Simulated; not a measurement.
```xyz
8

Al    0.0434   -0.3066    0.1076
F    -0.1016   -0.4547    1.7541
O     1.5843   -0.4538   -0.5327
H     1.8714   -0.5283   -1.4246
O    -1.3270   -0.4008   -0.8568
H    -2.2414   -0.3781   -0.6409
Cl    0.0451    2.4023    0.8316
H     0.0864    1.9218    2.0154
```

These are results of RHF/def2-SVP, not measurements.

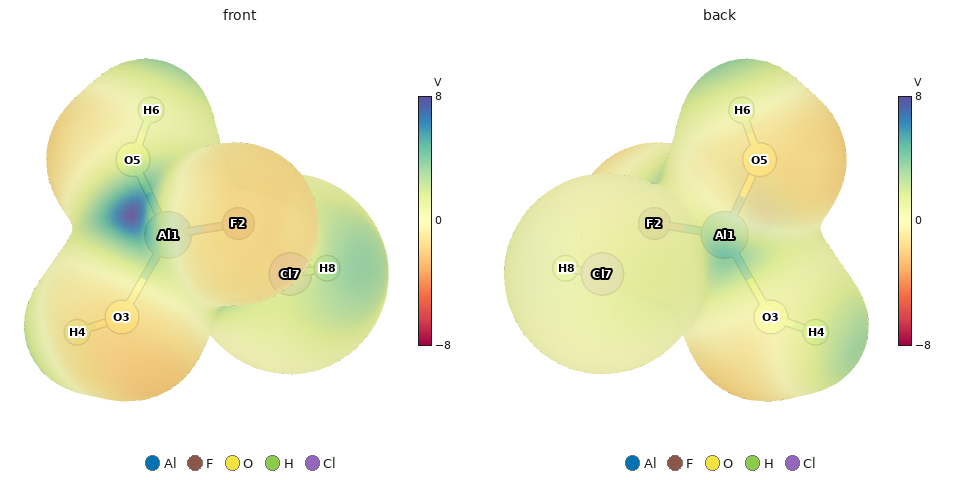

AlFH₂O₂···HCl. The electrostatic potential painted on the density surface at 0.004 e/bohr³, seen from the front and from behind; red is negative and blue positive.

**Where is the surface potential most negative and most positive?**

The most negative region (about −2.2 V, or −51 kcal/mol for a unit charge) lies over O3, the most positive (about +6.5 V, or +150 kcal/mol for a unit charge) over Al1. Cl7 shows a σ-hole: about +1.3 V, or +30 kcal/mol for a unit charge at the tip opposite its bond, against about +0.1 V on its flanks. O3 is a likely acceptor of a hydrogen bond.

Time and hardware: the run behind this (8 atoms in its input) took 19 s (wall time) on one thread of Arm Neoverse V1, with a peak memory of 0.17 GiB. The host was shared, so the time is rough. The program was a development build.
